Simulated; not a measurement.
## YSb (model cell, started as zinc blende): phonon inputs changed

Which inputs matter for the phonons of YSb (model cell, started as zinc blende), and which break the run?

Main program and level: unnamed code; DFT LDA, scalar-relativistic, plane waves, PAW.

The structure was built from a prototype and need not be the compound's stable phase.

### Step 1. Set-up

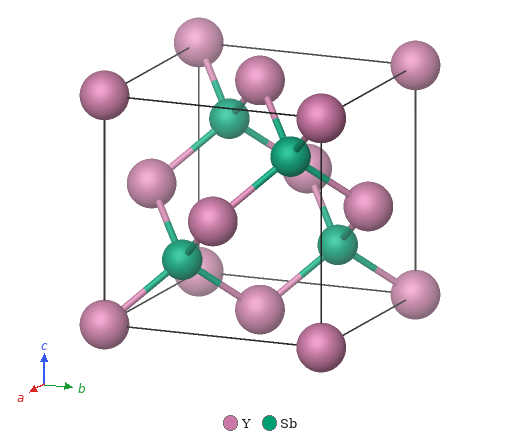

The cell as given, slightly off an axis (yttrium pink, antimony teal). This picture shows the conventional cell, with its axes. Bonds to atoms that aren't drawn are left out. Some periodic images of atoms are drawn too.

### Step 2. Linear response at the zone centre

The cell comes from relaxations at this level that are not shown. The zone centre comes first: it holds the modes that light can see, as far as symmetry allows. The response to a homogeneous field gives the Born charges and the dielectric tensor, and its change with displacement the Raman tensors.

The input, input.yaml:

```yaml
crystal:
  lattice:
    - [0.0, 3.3958013813, 3.3958013813]
    - [3.3958013813, 0.0, 3.3958013813]
    - [3.3958013813, 3.3958013813, 0.0]
  atoms:
    - { symbol: "Y", position: [0.0, 0.0, 0.0] }
    - { symbol: Sb, position: [0.25, 0.25, 0.25] }
kpoints:
  mp_grid: { grid: [8, 8, 8] }
hamiltonian:
  xc: lda
scf:
  occupations: { method: fixed }
output:
  eigenvalues: true
phonons:
  method: dfpt
  dielectric: true
  rigid_motions: translations
  raman: true
```

Launch:

```console
dft run input.yaml --threads 4 --pin off --max-ram 7168MiB --backend cpu --events-out ev --progress --plain --runs-dir out
```

Numbers of over 12 decimals in the logs are rounded to 6 here.

The log of the run:

```text
Engine: dft, aarch64-unknown-linux-gnu
Pseudopotentials: kind: paw
Pseudopotential: Y, paw, valence charge 11, recommended cutoff 420 eV (normal), Y.paw
Pseudopotential: Sb, paw, valence charge 15, recommended cutoff 420 eV (normal), Sb.paw
Functional definition: SPW92
  exchange = slater_x
  correlation = pw_c
Crystal: 2 atoms, lattice volume = 78.317 Å³
Basis set: ecut = 420 eV, 1471 PW (Γ), exchange–correlation on 72×72×72 points (8 copies of the dense FFT grid, shifted against one another)
Bands: 17, of which v1, the nominal top of the filled ones, is band 13 counted from 1 (12 counted from 0)
Symmetry: 24 space group operations
k-points: 95 of 512 (irreducible under 4 space group operations, time reversal used)
Non-local potential: Y, projectors of the file, l = 0: 3, l = 1: 2, l = 2: 2, l = 3: 1
Non-local potential: Sb, projectors of the file, l = 0: 2, l = 1: 2, l = 2: 2, l = 3: 2
PAW form: soft (Blöchl's): semilocal exchange-correlation on the pseudo side does not see the compensation charge
PAW frozen core: Y, regenerated for the run's functional, and the local potential with it (the file was generated under x = pbe(κ = 0.804, μ = 0.219515), c = pbe(β = 0.066725))
PAW frozen core: Sb, regenerated for the run's functional, and the local potential with it (the file was generated under x = pbe(κ = 0.804, μ = 0.219515), c = pbe(β = 0.066725))
PAW one-centre angular grid: Y, 590 points (default); XC on 64 Gauss nodes
PAW one-centre angular grid: Sb, 590 points (default); XC on 64 Gauss nodes
Initial density: superposition of atomic densities (neutral atoms: chi_scale 0, normalization atom), corrected by the library's trained network
Initial wavefunctions: pseudopotential atomic-orbital guess
Functional: x = slater, c = lda
SCF iter   1: F=—  HF=-10082.518525 eV  |F-HF|=—  |Δ(HF+E_count)|=         —  Δρ=5.73e-3  dr2=9.39e-3  ethr=1.77e-3  ⟨swp⟩=5.0  Hψ=6944  notcnv=0  defer=162
preconditioner: auto → none  [insulator: Δε(μ)=1.320 eV  Ē_g=5.662 eV  n_scr=14 (ndim 8)  ℏωp=11.9 eV  f_vac=0.040  ε∞_Penn≈5.4]
SCF iter   2: F=—  HF=-10082.517578 eV  |F-HF|=—  |Δ(HF+E_count)|=   9.47e-4  Δρ=2.52e-3  dr2=1.76e-3  ethr=3.61e-5  ⟨swp⟩=2.4  Hψ=3213  notcnv=0  defer=184
SCF iter   3: F=—  HF=-10082.517654 eV  |F-HF|=—  |Δ(HF+E_count)|=   7.59e-5  Δρ=4.64e-4  dr2=3.15e-4  ethr=6.76e-6  ⟨swp⟩=2.9  Hψ=3045  notcnv=0  defer=188
SCF iter   4: F=—  HF=-10082.517554 eV  |F-HF|=—  |Δ(HF+E_count)|=   1.00e-4  Δρ=1.23e-4  dr2=1.27e-5  ethr=1.21e-6  ⟨swp⟩=2.8  Hψ=2890  notcnv=0  defer=183
SCF iter   5: F=—  HF=-10082.517552 eV  |F-HF|=—  |Δ(HF+E_count)|=   1.62e-6  Δρ=1.62e-5  dr2=2.14e-7  ethr=4.87e-8  ⟨swp⟩=2.0  Hψ=1916  notcnv=0  defer=2
SCF iter   6: F=—  HF=-10082.517552 eV  |F-HF|=—  |Δ(HF+E_count)|=   3.93e-7  Δρ=3.11e-6  dr2=3.19e-9  ethr=8.22e-10  ⟨swp⟩=2.0  Hψ=1980  notcnv=0
SCF iter   7: F=-10082.517552 eV  HF=-10082.517552 eV  |F-HF|=1.46e-11  |Δ(HF+E_count)|=   1.69e-9  Δρ=3.87e-7  dr2=5.72e-11  ethr=1.00e-12  ⟨swp⟩=7.0  Hψ=10355  notcnv=0
SCF 1 converged in 7 iterations: F = -10082.517552 eV  dr2 = 5.72e-11
  greatest PAW one-centre occupation: 0.997 electrons in one spin orbital (limit 2), on the Sb atom at site 1 (counted from 0), in its partial waves of l = 2
DFPT response loops at Γ: preconditioner auto → none (the input reference at scf.mixing.eps_inf says where Resta's filter doesn't serve); β = 0.50; Broyden in place of MSR1
── the response to a field inside a basis, on 8×8×8 k-points: an SCF that follows is theirs, and a resumed run solves both again ──
Bands: 14, of which v1, the nominal top of the filled ones, is band 13 counted from 1 (12 counted from 0)
k-points: 60
Initial density: handed on by an earlier stage of this run
Initial wavefunctions: pseudopotential atomic-orbital guess (no wavefunctions were taken with the density)
Eigensolver: Dense (60 Hₖ)
SCF iter   1: F=—  HF=-10082.515985 eV  |F-HF|=—  |Δ(HF+E_count)|=         —  Δρ=6.24e-5  dr2=5.19e-7  ethr=1.00e-1
preconditioner: auto → none  [insulator: Δε(μ)=1.340 eV  Ē_g=4.538 eV  n_scr=14 (ndim 8)  ℏωp=11.9 eV  f_vac=0.035  ε∞_Penn≈7.8]
SCF iter   2: F=—  HF=-10082.515986 eV  |F-HF|=—  |Δ(HF+E_count)|=   3.90e-7  Δρ=3.03e-5  dr2=1.19e-7  ethr=2.00e-9
SCF iter   3: F=—  HF=-10082.515986 eV  |F-HF|=—  |Δ(HF+E_count)|=   1.47e-7  Δρ=1.96e-6  dr2=2.38e-9  ethr=4.60e-10
SCF iter   4: F=—  HF=-10082.515986 eV  |F-HF|=—  |Δ(HF+E_count)|=  2.16e-10  Δρ=4.65e-7  dr2=2.10e-10  ethr=9.17e-12
SCF iter   5: F=-10082.515986 eV  HF=-10082.515986 eV  |F-HF|=1.09e-11  |Δ(HF+E_count)|=  3.64e-11  Δρ=1.66e-7  dr2=1.94e-11  ethr=1.00e-12
SCF 1 converged in 5 iterations: F = -10082.515986 eV  dr2 = 1.94e-11
DFPT response loops at Γ: mixed as the last ones told, above
DFPT response loops at Γ: mixed as the last ones told, above
SCF converged after 7 iterations
Free energy (F): -10082.517552 eV
Harris-Foulkes:  -10082.517552 eV  (|F-HF|=1.46e-11)
Internal energy: -10082.517552 eV  (E = F + TS)
E sigma→0 (E₀):  -10082.517552 eV
Fermi energy:    5.512906 eV
--- Per-component energies (eV) ---
  E_band       = -360.597587
  E_kinetic    = 514.874039
  E_local      = -2744.594060  (includes V_loc(G=0)·N_el)
  E_nonlocal   = 421.506942
  E_hartree    = 1149.198867
  E_xc         = -309.503442
  E_vxc        = -295.813111  (∫ρ·V_xc dr)
  E_paw        = -7152.629821  (= ΣΔE_a)
  E_vpaw       = -554.969455  (= ΣTr[D̂ρ^β])
  E_aug_tail   = -0.000001  (compensation charges beyond the density's cutoff)
  E_ewald      = -1962.258486
  E_core_change = 0.888409  (= ΣΔE_core)
  E_smearing   = -0.000000  (= −TS)
  E_closure    = 0.000000  (closes the sum)
  Σ components = -10082.517552   (vs F -10082.517552, Δ=0.00e0)
--- Band table (eV; the first three rows and the last of 95) ---
  k-point 0: bands = [... 9 lower, -2.6667, 4.8889, 4.8889, 4.8889, 8.2482, 8.2482, 8.3390, 11.8935]
  k-point 1: bands = [... 9 lower, -2.5838, 4.6103, 4.9351, 4.9351, 8.1800, 8.1800, 8.8402, 11.2034]
  k-point 2: bands = [... 9 lower, -2.3754, 4.1302, 5.0353, 5.0353, 8.1353, 8.1353, 9.5613, 10.0973]
  k-point 94: bands = [... 9 lower, -1.8489, 4.2773, 4.2881, 5.4240, 6.9258, 8.2208, 8.7092, 9.3026]
--- Phonons (Γ-DFPT): 2 representative perturbations + reference, on 95 of 512 k-points (Σ response iterations 6) ---
  k mesh reduced under 4 symmetry operations, with k and −k counted as one. Each operation leaves every solved perturbation unchanged. A smaller set is not considered because the run solves the response to a homogeneous field
  ASR residual: 1.020e-4 → 0.000e0 eV/Å²; symmetrization residual: 3.574e-5 eV/Å²
  ASR residual per site (eV/Å²): 1.02e-4 9.95e-5
  Γ frequencies (cm⁻¹): 0.00 0.00 0.00 174.36 174.36 174.36
  ε∞ (high-frequency dielectric tensor):
        8.129648     0.000000     0.000000
        0.000000     8.129648    -0.000000
        0.000000    -0.000000     8.129648
  ε⁰ (static dielectric tensor: ions relaxed, cell fixed):
       11.099227    -0.000000     0.000000
       -0.000000    11.099227    -0.000000
        0.000000    -0.000000    11.099227
  ε⁰ − ε∞ (ionic part):
        2.969579    -0.000000     0.000000
       -0.000000     2.969579    -0.000000
        0.000000    -0.000000     2.969579
  softest optical mode at Γ: 174.36 cm⁻¹; the repairs (sum rule, projections) moved no ω² at Γ by more than (0.98 cm⁻¹)²
  Born effective charges Z* (e; rows j = field, columns β = displacement):
    site 0:
         2.71723   -0.00000    0.00000
        -0.00000    2.71723    0.00000
         0.00000    0.00000    2.71723
    site 1:
        -2.71723    0.00000   -0.00000
         0.00000   -2.71723   -0.00000
        -0.00000   -0.00000   -2.71723
  Z* charge neutrality: 6.168e-4 e pre-enforcement
  solved inside a basis spanned on kpoints, on 8×8×8 k-points transformed towards the longest dipole: ε∞ is read to err by 2.2e-2, Z* by 1.6e-2 e (field_mesh: kpoints solves on kpoints); Z* is corrected for what the basis lacks
  Raman tensors (in the event stream and the table raman_tensors.tsv): an entry may err by 3.7e-2 Å², one of the second-order susceptibility by 2.5e-1 pm/V (basis, points and sum rule); their sum over the sites missed zero by 2.772e-5 Å² ahead of its enforcement
  optical modes at Γ without the LO–TO term, one row a degenerate level:
      ω (cm⁻¹)  modes    IR ((D/Å)²/amu)  static Raman (Å⁴/amu)  depolarisation
        174.36      3             9.9448                12.7538           0.750
  optical modes at Γ + LO–TO along q̂ = [1.0000, 0.0000, 0.0000]:
      ω (cm⁻¹)  modes    IR ((D/Å)²/amu)  static Raman (Å⁴/amu)  depolarisation
        174.36      2             6.6299                 8.5025           0.750
        203.73      1             3.3149                 0.5081           0.750
  optical modes at Γ + LO–TO along q̂ = [0.0000, 1.0000, 0.0000]:
      ω (cm⁻¹)  modes    IR ((D/Å)²/amu)  static Raman (Å⁴/amu)  depolarisation
        174.36      2             6.6299                 8.5025           0.750
        203.73      1             3.3149                 0.5081           0.750
  optical modes at Γ + LO–TO along q̂ = [0.0000, 0.0000, 1.0000]:
      ω (cm⁻¹)  modes    IR ((D/Å)²/amu)  static Raman (Å⁴/amu)  depolarisation
        174.36      2             6.6299                 8.5025           0.750
        203.73      1             3.3149                 0.5081           0.750
```

The job ended after 87 s (4 threads of Arm Neoverse V2, shared host; peak memory 0.98 GiB).

Reading the cycles: dr2 is the Hartree energy of the density residual (eV), the measure of convergence; HF is the Harris–Foulkes estimate of the energy, which meets the free energy F at convergence.

This step gave:

| Item | Value |
| --- | --- |
| gap on the k-mesh | 1.310 eV |
| volume per atom | 39.16 Å³ |
| sum-rule residual before enforcement | 1.02e-4 eV/Å² |
| miss of the charge sum rule | 6.17e-4 e |
| estimated error of the dielectric tensor | 0.02179 |
| estimated error of the Born charges | 0.01583 e |
| point group | -43m |
| highest optical mode at the zone centre (no LO-TO term) | 174.4 cm⁻¹ |
| lowest optical zone-centre mode | 174.4 cm⁻¹ |
| mean high-frequency dielectric constant | 8.130 |
| largest Born charge (third of the trace) | 2.717 e |
| mean static dielectric constant | 11.10 |
| top of the zone-centre spectrum with the field | 203.7 cm⁻¹ |

Without the LO-TO term. Patterns of degenerate modes are one choice out of their space. Modes at Γ, with each element's share of the kinetic energy:

| mode | frequency (cm⁻¹) | symmetry | Y % | Sb % |
| --- | --- | --- | --- | --- |
| 1 | 0.0 | acoustic | 42 | 58 |
| 2 | 0.0 | acoustic | 42 | 58 |
| 3 | 0.0 | acoustic | 42 | 58 |
| 4 | 174.4 | T2 | 58 | 42 |
| 5 | 174.4 | T2 | 58 | 42 |
| 6 | 174.4 | T2 | 58 | 42 |

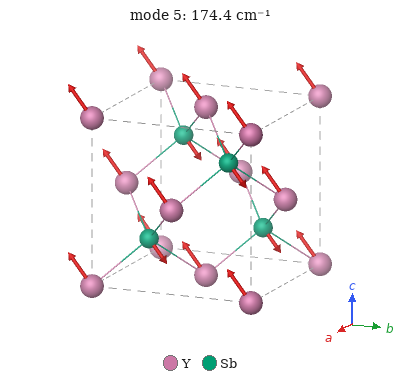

Displacement patterns of mode 5 at Γ; arrows are exaggerated. Bonds to atoms that aren't drawn are left out. Some periodic images of atoms are drawn too.

Before it was imposed, the acoustic sum rule was missed by 1.0e-4 eV/Å² and the charge sum rule by 6.2e-4 e. Small misses are needed for a sound result but don't prove that mesh and cutoff are converged. The lowest optical mode is real, 174 cm⁻¹.

### Step 3. Phonons on a q mesh

Stability and thermal properties need the whole zone. Linear response on a 4×4×4 q mesh gives force constants as far as a supercell of that size would, and the tensors from the zone-centre run are typed in so that the long-range dipole term is interpolated apart.

input.yaml, the sections that differ from step 2:

```yaml
phonons:
  method: dfpt
  qmesh: [4, 4, 4]
  temperatures: { t_max: 1000, t_step: 50 }
  qpath:
    path:
      - [[0.0, 0.0, 0.0], [-0.5, -0.5, 0.0], [-0.375, -0.375, 0.25]]
      - [[-0.375, 0.0, 0.375], [0.0, 0.0, 0.0], [0.0, 0.0, 0.5], [-0.5, -0.25, 0.25], [-0.5, -0.5, 0.0]]
    npoints: 10
  non_analytic_term:
    high_frequency_dielectric_tensor: [[8.1296, 0.0, 0.0], [0.0, 8.1296, 0.0], [0.0, 0.0, 8.1296]]
    born_effective_charges:
      - { species: "Y", tensor: [[2.7172, 0.0, 0.0], [0.0, 2.7172, 0.0], [0.0, 0.0, 2.7172]] }
      - { species: Sb, tensor: [[-2.7172, 0.0, 0.0], [0.0, -2.7172, 0.0], [0.0, 0.0, -2.7172]] }
    source: "zone-centre run at this cell"
# crystal, kpoints, hamiltonian, scf, output: as in step 2
```

The log of the run:

```text
Warning: phonons: the dynamical matrix that this run interpolates holds no multipole term above the dipole-dipole one, and a site of this crystal is no centre of inversion, so its interpolated transverse optical and acoustic branches and sound speeds can stay off near Gamma, and the density of states and the thermodynamics with them. What a run solves at a wave vector of phonons.qpoints, Gamma apart, where the deck admits one, is free of this, and under fd what a larger phonons.supercell samples
[...]
Crystal: 2 atoms, lattice volume = 78.317 Å³
Basis set: ecut = 420 eV, 1471 PW (Γ), exchange–correlation on 72×72×72 points (8 copies of the dense FFT grid, shifted against one another)
Bands: 17, of which v1, the nominal top of the filled ones, is band 13 counted from 1 (12 counted from 0)
Symmetry: 24 space group operations
k-points: 29 of 512 (time reversal used)
[...]
SCF iter   1: F=—  HF=-10082.519186 eV  |F-HF|=—  |Δ(HF+E_count)|=         —  Δρ=5.64e-3  dr2=9.09e-3  ethr=1.77e-3  ⟨swp⟩=5.0  Hψ=2126  notcnv=0  defer=48
[...]
SCF iter   9: F=-10082.517552 eV  HF=-10082.517552 eV  |F-HF|=1.82e-12  |Δ(HF+E_count)|=  2.00e-11  Δρ=4.22e-8  dr2=9.53e-13  ethr=1.00e-12  ⟨swp⟩=7.9  Hψ=2660  notcnv=0
SCF 1 converged in 9 iterations: F = -10082.517552 eV  dr2 = 9.53e-13
[...]
NSCF: frozen V_eff on 29 k-points
[...]
DFPT response loops at q = (0, 0, 0) (fractional): preconditioner auto → none (the input reference at scf.mixing.eps_inf says where Resta's filter doesn't serve); β = 0.50; Broyden in place of MSR1
[...]
SCF converged after 9 iterations
Free energy (F): -10082.517552 eV
[...]
Internal energy: -10082.517552 eV  (E = F + TS)
E sigma→0 (E₀):  -10082.517552 eV
Fermi energy:    5.512905 eV
[...]
--- Band table (eV; the first three rows and the last of 29) ---
  k-point 0: bands = [... 9 lower, -2.6667, 4.8889, 4.8889, 4.8889, 8.2482, 8.2482, 8.3390, 11.8935]
  k-point 1: bands = [... 9 lower, -2.5838, 4.6103, 4.9351, 4.9351, 8.1800, 8.1800, 8.8401, 11.2034]
  k-point 2: bands = [... 9 lower, -2.3754, 4.1302, 5.0353, 5.0353, 8.1353, 8.1353, 9.5613, 10.0973]
  k-point 28: bands = [... 9 lower, -1.8489, 4.2772, 4.2881, 5.4240, 6.9258, 8.2208, 8.7092, 9.3026]
--- Phonons (Γ-DFPT): 2 representative perturbations + reference (Σ response iterations 6) ---
  ASR residual: 3.329e-5 → 0.000e0 eV/Å²; symmetrization residual: 3.463e-5 eV/Å²
  ASR residual per site (eV/Å²): 3.19e-5 3.33e-5
  Γ frequencies (cm⁻¹): 0.00 0.00 0.00 174.36 174.36 174.36
--- Phonons (arbitrary-q DFPT): 8 irreducible q on the 4×4×4 mesh ---
  q = [0.0000, 0.0000, 0.0000] (star 1, of the zone-centre solve; hermiticity 1.21e-5, symmetrization 4.54e-12): -0.00 -0.00 -0.00 174.36 174.36 174.36
  q = [0.0000, 0.0000, 0.2500] (star 8, 2 solved perturbations on 288 of 512 k-point pairs; hermiticity 3.52e-6, symmetrization 7.96e-12): 13.22 13.22 67.86 174.42 174.42 192.85
[...]
q = [0.0000, 0.2500, 0.2500] (star 6, 4 solved perturbations in 528 linear systems a pass and spin channel, the states on 164 of 512 k-point pairs; hermiticity 8.13e-6, symmetrization 1.42e-13): 22.30 22.30 74.98 172.49 172.49 190.67
[...]
sum rule: each row above includes the acoustic sum rule's correction from the zone centre's row sums; it moved no ω² by more than (0.31 cm⁻¹)²
  mesh force constants: q→R imaginary residual 2.28e-18; ASR residual 3.329e-5 → 0.000e0 eV/Å²; symmetrization residual 2.665e-15 eV/Å²
  interpolated dispersion: 63 rows × 6 modes
  density of states and harmonic sums: on the 16×16×16 q-mesh, interpolated from the force constants of a 4×4×4 supercell (with the dipole–dipole term of supplied tensors)
  largest difference from the sums on the solved wave vectors: F 4.38e-3 eV, S 6.42e-6 and C_V 2.04e-6 eV/K
  zero-point energy: 0.042161 eV/cell   skipped modes (ω ≤ 0): 13, of them read as no rigid motion or as one in doubt: 10 (2.246e-2 modes/cell left out, lowest -5.08 cm⁻¹)   left out of the sums: 3.87e-3 of the cell's modes: C_V's classical limit lies that fraction below 3 k_B per atom; for a crystal, a wire or a layer, F and S can be off by more, and a phonons.interpolated_qmesh denser along its periods is the remedy for the sampling
```

Wall time 2.4 min (4 threads); peak memory 1.6 GiB; 9.5 min of CPU time.

Numbers from this step:

* sum-rule residual before enforcement: 3.33e-5 eV/Å²
* lowest frequency on the path: -5.862 cm⁻¹
* highest frequency on the path or at a solved wavevector: 203.7 cm⁻¹
* lowest mode on the q mesh (acoustic modes at Γ apart): 13.22 cm⁻¹

Frequencies (cm⁻¹) solved at each irreducible wavevector; negative means imaginary. Frequencies by wavevector, by row:

| q in reciprocal lattice units | star | mode 1 | mode 2 | mode 3 | mode 4 | mode 5 | mode 6 |
| --- | --- | --- | --- | --- | --- | --- | --- |
| 0 0 0 | 1 | 0 | 0 | 0 | 174.4 | 174.4 | 174.4 |
| 0 0 0.25 | 8 | 13.2 | 13.2 | 67.9 | 174.4 | 174.4 | 192.8 |
| 0 0 -0.5 | 4 | 19.3 | 19.3 | 106.7 | 174.2 | 174.7 | 174.7 |
| 0 0.25 0.25 | 6 | 22.3 | 22.3 | 75 | 172.5 | 172.5 | 190.7 |
| 0 0.25 -0.5 | 24 | 27.9 | 43.1 | 110.6 | 167.2 | 172.3 | 172.8 |
| 0 0.25 -0.25 | 12 | 21.7 | 43.5 | 97.4 | 172 | 174.1 | 175.2 |
| 0 -0.5 -0.5 | 3 | 33.1 | 33.1 | 127.1 | 161.7 | 170.2 | 170.2 |
| 0.25 -0.5 -0.25 | 6 | 42.8 | 46.3 | 125.5 | 152.8 | 171.2 | 171.6 |

Symmetry leaves 8 wavevectors to solve. The lowest mode among them, the acoustic zeros apart, lies at q = (0, 0, 0.25) and is real, 13.2 cm⁻¹. Between them the interpolated path dips to 6i cm⁻¹.

### Step 4. Test: Anderson mixing at beta 1.5

The change under test: Anderson mixing at beta 1.5. Strong mixing can keep the SCF from settling. Against the base run the input also has no typed dielectric and Born tensors, no q mesh and a cap on SCF iterations.

input.yaml, the sections that differ from step 3:

```yaml
scf:
  occupations: { method: fixed }
  max_iter: 70
  mixing: { algorithm: anderson, beta: 1.5, ndim: 1, preconditioner: none }
phonons:
  method: dfpt
# crystal, kpoints, hamiltonian, output: as in step 3
```

The log of the run:

```text
Error: invalid value for `scf.mixing.beta`: must be finite and in (0, 1]; got 1.5
```

Run time: 0.01 s. Hardware: 4 threads; peak memory 0.13 GiB.

The input was rejected at the start.

The program's message: “Error: invalid value for `scf.mixing.beta`: must be finite and in (0, 1]; got 1.5”

The fault put into the input: mixing far too strong.

(Continued in part 2 of 2.)

[Logs are printed without paths, hosts, clocks, repeated set-up lines and the standing remarks that a program may print on its own settings, such as how far it seeks lower states.]

[Hosts, paths, dates, database ids (printed as entryN), source tags and the programs' standing remarks are cut or masked in the printed files.]
